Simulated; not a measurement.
**Single-point calculation of W3N**

The run: single-point calculation of W3N (Pm-3m, 4 atoms in the cell). Method and program: DFT PBE, scalar-relativistic, plane waves, PAW, spin-polarised.

The structure was made by swapping elements on the sites of another compound; it need not be a known phase. It belongs to a series of runs on one base structure; here: Cu3Au (L1_2) type (Pm-3m, No. 221).

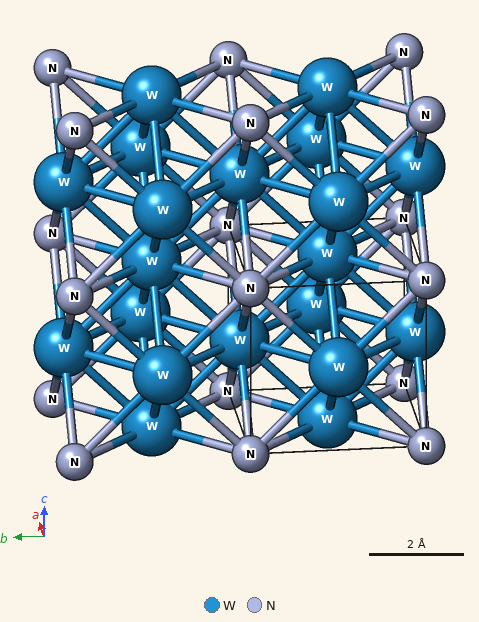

The input geometry (ball-and-stick view of the cell of the calculation, repeated 1 × 2 × 2, seen at an oblique angle).

### The input
```yaml
crystal:
  lattice:
    - [3.7761535285, 0.0, 0.0]
    - [0.0, 3.7761535285, 0.0]
    - [0.0, 0.0, 3.7761535285]
  atoms:
    - { symbol: W, position: [0.0, 0.5, 0.5] }
    - { symbol: W, position: [0.5, 0.0, 0.5] }
    - { symbol: W, position: [0.5, 0.5, 0.0] }
    - { symbol: "N", position: [0.0, 0.0, 0.0] }
basis:
  ecutwfc: 420
kpoints:
  mp_grid: { grid: [6, 6, 6] }
hamiltonian:
  xc: pbe
scf:
  occupations: { method: gaussian, width: 0.1 }
  lower_state_search: "off"
output:
  forces: true
  stress: true
  eigenvalues: true
  populations: true
magnetization:
  spin_polarized: true
```

Run as:
```bash
dft run input.yaml --threads 1 --pin off --max-ram 2560MiB --backend cpu --events-out ev --progress --plain --runs-dir out
```

### The program's output
```
band count auto-derived: 34 (N_el = 47.0; filled up to band 24; 29 by the electrons, moments and atoms)
Engine: dft, x86_64-unknown-linux-gnu
Pseudopotentials: kind: paw
Pseudopotential: W, paw, valence charge 14, recommended cutoff 420 eV (normal), W.paw
Pseudopotential: N, paw, valence charge 5, recommended cutoff 420 eV (normal), N.paw
Functional definition: PBE
  parameter kappa = 0.804
  parameter beta = 0.06672455060314922
  exchange = pbe_x(kappa = kappa, mu = beta*pi^2/3)
  correlation = pbe_c(beta = beta)
Crystal: 4 atoms, lattice volume = 53.845 Å³
Basis set: ecut = 420 eV, 1021 PW (Γ), exchange–correlation on 54×54×54 points (8 copies of the dense FFT grid, shifted against one another)
Bands: 34, of which v1, the nominal top of the filled ones, is band 24 counted from 1 (23 counted from 0)
Symmetry: 48 space group operations
Space group: Pm-3m (ITA 221), of the structure as read, at distance tolerance 3.8e-5 Å
k-points: 20 of 216
Non-local potential: W, projectors of the file, l = 0: 3, l = 1: 2, l = 2: 2, l = 3: 1
Non-local potential: N, projectors of the file, l = 0: 2, l = 1: 2, l = 2: 1
PAW form: soft (Blöchl's): semilocal exchange-correlation on the pseudo side does not see the compensation charge
PAW one-centre angular grid: W, 590 points (default); XC on 64 Gauss nodes
PAW one-centre angular grid: N, 110 points (default); XC on 64 Gauss nodes
Initial density: superposition of atomic densities (chi_scale 0.1, normalization cell, long waves kept (reshape's long-wave potential 0.00 eV rms))
Initial wavefunctions: pseudopotential atomic-orbital guess
Functional: x = pbe(κ = 0.804, μ = 0.2195149727645171), c = pbe(β = 0.06672455060314922)
SCF iter   1: F=—  HF=-31533.578490 eV  |F-HF|=—  |Δ(HF+E_count)|=         —  Δρ=3.74e-2 (↑3.74e-2 ↓3.74e-2)  dr2=4.19e0  dr2_m=0.00e0  M=0.000 μB ∫|m|=0.000 μB  β_m=0.30  ethr=3.10e-3  ⟨swp⟩=5.8  Hψ=2955  notcnv=0
preconditioner: auto → Resta (q_TF=auto, 2.667 Å⁻¹)  ε∞=10.4  [insulator: Δε(μ)=0.108 eV  Ē_g=7.933 eV  σ=0.100 eV  W_gap=0.53  n_scr=18 (ndim 8)  ℏωp=24.3 eV  f_vac=0.000  D(μ)=2.10/eV (n_scr^D=18)  ε∞_Penn≈10.4]
spin=Collinear: Resta preconditioning applied to the charge; magnetization (m = ρ↑ − ρ↓) channel mixes plain (no charge-response kernel on spin).
SCF iter   2: F=—  HF=-31533.005436 eV  |F-HF|=—  |Δ(HF+E_count)|=   5.73e-1  Δρ=2.20e-2 (↑2.20e-2 ↓2.20e-2)  dr2=1.12e0  dr2_m=0.00e0  M=0.000 μB ∫|m|=0.000 μB  β_m=0.43  ethr=3.10e-3  ⟨swp⟩=2.0  Hψ=991  notcnv=0  defer=25
SCF iter   3: F=—  HF=-31529.399649 eV  |F-HF|=—  |Δ(HF+E_count)|=    3.61e0  Δρ=5.00e-2 (↑4.83e-2 ↓5.00e-2)  dr2=5.34e-1  dr2_m=1.13e0  M=4.162 μB ∫|m|=4.162 μB  ethr=2.38e-3  ⟨swp⟩=2.0  Hψ=818  notcnv=0  defer=27
Mixer restart at iter 3: flushing history
SCF iter   4: F=—  HF=-31532.119378 eV  |F-HF|=—  |Δ(HF+E_count)|=         —  Δρ=3.94e-2 (↑3.94e-2 ↓3.64e-2)  dr2=3.64e-1  dr2_m=6.37e-1  M=1.005 μB ∫|m|=1.010 μB  β_m=0.43  ethr=1.14e-3  ⟨swp⟩=3.1  Hψ=2435  notcnv=0  defer=116
SCF iter   5: F=—  HF=-31532.401396 eV  |F-HF|=—  |Δ(HF+E_count)|=   2.82e-1  Δρ=2.73e-2 (↑2.73e-2 ↓2.60e-2)  dr2=1.09e-1  dr2_m=3.23e-1  M=0.576 μB ∫|m|=0.582 μB  β_m=0.71  ethr=7.74e-4  ⟨swp⟩=1.8  Hψ=1676  notcnv=0  defer=66
SCF iter   6: F=—  HF=-31532.712805 eV  |F-HF|=—  |Δ(HF+E_count)|=   3.11e-1  Δρ=7.35e-3 (↑7.35e-3 ↓6.03e-3)  dr2=1.28e-1  dr2_m=7.52e-4  M=0.017 μB ∫|m|=0.026 μB  β_m=0.59  ethr=2.32e-4  ⟨swp⟩=2.0  Hψ=2266  notcnv=0  defer=83
Mixer restart at iter 6: flushing history
SCF iter   7: F=—  HF=-31532.693485 eV  |F-HF|=—  |Δ(HF+E_count)|=         —  Δρ=6.58e-4 (↑6.58e-4 ↓6.58e-4)  dr2=4.71e-4  dr2_m=0.00e0  M=0.000 μB ∫|m|=0.000 μB  β_m=0.59  ethr=2.32e-4  ⟨swp⟩=3.3  Hψ=1331  notcnv=0  defer=36
SCF iter   8: F=—  HF=-31532.693425 eV  |F-HF|=—  |Δ(HF+E_count)|=   6.00e-5  Δρ=3.30e-4 (↑3.30e-4 ↓3.30e-4)  dr2=1.63e-4  dr2_m=0.00e0  M=0.000 μB ∫|m|=0.000 μB  β_m=0.69  ethr=1.00e-6  ⟨swp⟩=2.0  Hψ=1015  notcnv=0  defer=36
SCF iter   9: F=—  HF=-31532.693414 eV  |F-HF|=—  |Δ(HF+E_count)|=   1.06e-5  Δρ=1.74e-4 (↑1.74e-4 ↓1.74e-4)  dr2=4.48e-5  dr2_m=0.00e0  M=0.000 μB ∫|m|=0.000 μB  β_m=0.75  ethr=3.46e-7  ⟨swp⟩=2.2  Hψ=768  notcnv=0  defer=36
SCF iter  10: F=—  HF=-31532.693409 eV  |F-HF|=—  |Δ(HF+E_count)|=   5.19e-6  Δρ=2.22e-5 (↑2.22e-5 ↓2.22e-5)  dr2=1.06e-6  dr2_m=0.00e0  M=0.000 μB ∫|m|=0.000 μB  β_m=0.87  ethr=9.54e-8  ⟨swp⟩=2.0  Hψ=803  notcnv=0  defer=36
SCF iter  11: F=-31532.693409 eV  HF=-31532.693409 eV  |F-HF|=6.77e-9  |Δ(HF+E_count)|=   1.27e-7  Δρ=3.50e-6 (↑3.50e-6 ↓3.50e-6)  dr2=2.36e-8  dr2_m=0.00e0  M=0.000 μB ∫|m|=0.000 μB  ethr=2.13e-10  ⟨swp⟩=7.9  Hψ=2932  notcnv=0
SCF 1 converged in 11 iterations: F = -31532.693409 eV  dr2 = 2.36e-8
  greatest PAW one-centre occupation: 0.999 electrons in one spin orbital (limit 2), on the W atom at site 1 (counted from 0), in its partial waves of l = 0
```

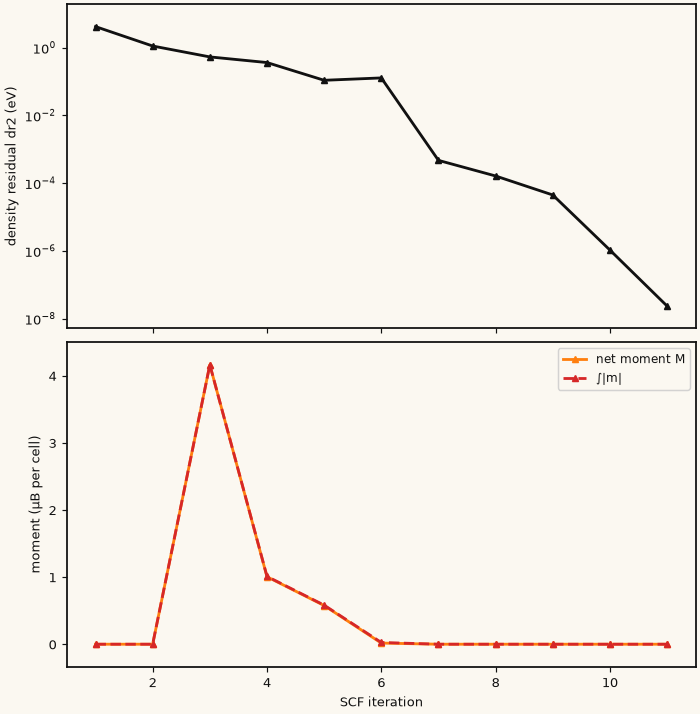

Convergence of the self-consistent field: density residual dr2 and magnetic moment against the SCF iteration. The residual falls almost steadily, with no more than small rises. The net moment starts and ends at 0.0 μB per cell, with excursions between 0.0 and 4.2 on the way, and ∫|m| falls to zero.

```
SCF converged after 11 iterations
Magnetization: 0.0000 μB (23.5000 up, 23.5000 down)
Absolute magnetization: 0.0000 μB (∫|ρ↑−ρ↓|)
Spin contamination: 0.0000 ħ² per cell (⟨S²⟩ above its minimum at these occupations)
Per-site moments (μB) at R_I (Å): [(0.0, 1.101434303806592), (0.0, 1.101434303806592), (0.0, 1.101434303806592), (0.0, 1.101434303806592)]
Free energy (F): -31532.693409 eV
Harris-Foulkes:  -31532.693409 eV  (|F-HF|=6.77e-9)
Internal energy: -31532.683607 eV  (E = F + TS)
E sigma→0 (E₀):  -31532.688508 eV
Entropy (-TS):   -0.009801 eV (-2.450 meV/atom)
Fermi energy:    21.677564 eV
--- Per-component energies (eV) ---
  E_band       = -229.700983
  E_kinetic    = 1482.042463
  E_local      = -2030.647910  (includes V_loc(G=0)·N_el)
  E_nonlocal   = 55.321855
  E_hartree    = 725.419523
  E_xc         = -861.221272
  E_vxc        = -793.343465  (∫ρ·V_xc dr)
  E_paw        = -25814.797022  (= ΣΔE_a)
  E_vpaw       = -393.908612  (= ΣTr[D̂ρ^β])
  E_aug_tail   = -0.000079  (compensation charges beyond the density's cutoff)
  E_ewald      = -5088.801165
  E_smearing   = -0.009801  (= −TS)
  E_closure    = 0.000000  (closes the sum)
  Σ components = -31532.693409   (vs F -31532.693409, Δ=0.00e0)
--- Forces (eV/Å), atoms counted from 1 ---
  atom   1  W      0.00000000     0.00000000     0.00000000
  atom   2  W      0.00000000    -0.00000000     0.00000000
  atom   3  W      0.00000000     0.00000000     0.00000000
  atom   4  N      0.00000000     0.00000000    -0.00000000
  max |Σ_I F_I| component: 6.23e-29 eV/Å
--- Stress (GPa, compression-positive) ---
       20.219804       0.000000       0.000000
        0.000000      20.219804       0.000000
       -0.000000       0.000000      20.219804
  P = ⅓ Tr σ = 20.2198 GPa (202.198 kbar)
--- Band table (eV; the first three rows and the last of 40) ---
  k-point 0 ↑: bands = ["-52.6548", "-52.4069", "-52.4069", "-17.5861", "-17.5861", "-17.5861", "-16.7031", "-16.7031", "-16.7031", "-16.1787", "-16.1787", "-16.1787", "5.9913", "13.0085", "16.5912", "16.5912", "16.5912", "16.6288", "16.6288", "17.9969", "17.9969", "17.9969", "18.4739", "22.7392", "22.7392", "22.7392", "25.4189", "25.4189", "27.3679", "28.3489", "28.3489", "28.3489", "28.7079", "28.7079"]
  k-point 1 ↑: bands = ["-52.6403", "-52.4216", "-52.4068", "-17.5351", "-17.5351", "-17.5071", "-16.7231", "-16.7231", "-16.7120", "-16.2890", "-16.2180", "-16.2180", "6.1571", "13.3626", "15.7742", "16.5658", "16.5658", "16.7251", "17.0797", "17.8165", "18.1897", "18.1897", "19.9928", "22.3683", "23.1938", "23.1938", "24.5976", "25.4270", "25.7965", "25.7965", "26.5573", "27.2504", "28.3518", "30.7277"]
  k-point 2 ↑: bands = ["-52.6027", "-52.4595", "-52.4064", "-17.4109", "-17.4109", "-17.2832", "-16.7876", "-16.7876", "-16.7297", "-16.5750", "-16.2942", "-16.2942", "6.5189", "13.7183", "15.1663", "16.3905", "16.3905", "17.0365", "18.2807", "18.8050", "19.0811", "19.0811", "21.0964", "21.6283", "22.6609", "23.1970", "23.1970", "24.1233", "24.1233", "24.3947", "25.3511", "25.6903", "28.3577", "31.4548"]
  k-point 19 ↓: bands = ["-52.4883", "-52.4883", "-52.4883", "-18.0773", "-17.4668", "-17.4668", "-17.4668", "-16.2290", "-16.2290", "-16.2290", "-16.2144", "-16.2144", "6.5475", "15.6820", "15.6820", "15.6820", "17.0947", "17.0947", "17.0947", "19.6682", "19.9205", "19.9205", "19.9205", "22.2289", "22.2289", "22.2289", "22.6124", "24.0017", "24.0017", "27.3775", "27.3775", "27.3775", "28.4262", "28.4262"]
--- Löwdin populations: 4 sites ---
  site symbol       q [e]    m [muB]
     0      W     13.6722     0.0000
     1      W     13.6722     0.0000
     2      W     13.6722     0.0000
     3      N      5.7461     0.0000
  spilling = 0.005049 (of n_electrons = 47.000000)
```

### File populations.tsv
```
# site	symbol	l	j	q_up	q_dn
# orbitals = lowdin
# n_electrons = 47.000000
# spilling = 0.005049
0	W	0_5S	-	0.978472	0.978472
0	W	0_6S	-	0.387866	0.387866
0	W	1_5P	-	2.989667	2.989667
0	W	2_5D	-	2.480097	2.480097
1	W	0_5S	-	0.978472	0.978472
1	W	0_6S	-	0.387866	0.387866
1	W	1_5P	-	2.989667	2.989667
1	W	2_5D	-	2.480097	2.480097
2	W	0_5S	-	0.978472	0.978472
2	W	0_6S	-	0.387866	0.387866
2	W	1_5P	-	2.989667	2.989667
2	W	2_5D	-	2.480097	2.480097
3	N	0_2S	-	0.976930	0.976930
3	N	1_2P	-	1.896116	1.896116
```

### Summary

- outcome: converged
- space group (tolerance 0.01 Å): Pm-3m (221)
- electrons treated: 47
- free energy: −31532.6934 eV
- Fermi energy: 21.678 eV
- gap on the k-point mesh: none (metallic)
- net moment of the cell: 0.00 μB
- integrated absolute moment: 0.00 μB
- pressure: 20.22 GPa
- largest force (length of the vector): under 0.001 eV/Å
- hardware: 1 thread of Intel Xeon (Granite Rapids), 192 GiB of memory available, shared host
- wall time: 1.9 s
- peak memory: 0.36 GiB

### Remarks

Warnings of the run: spin is on but no starting moments are given; the state was not tested for a lower one. Spin–orbit coupling is left out, which matters for W. The cell is under a pressure of 20 GPa at this level, so it is not at its equilibrium volume.
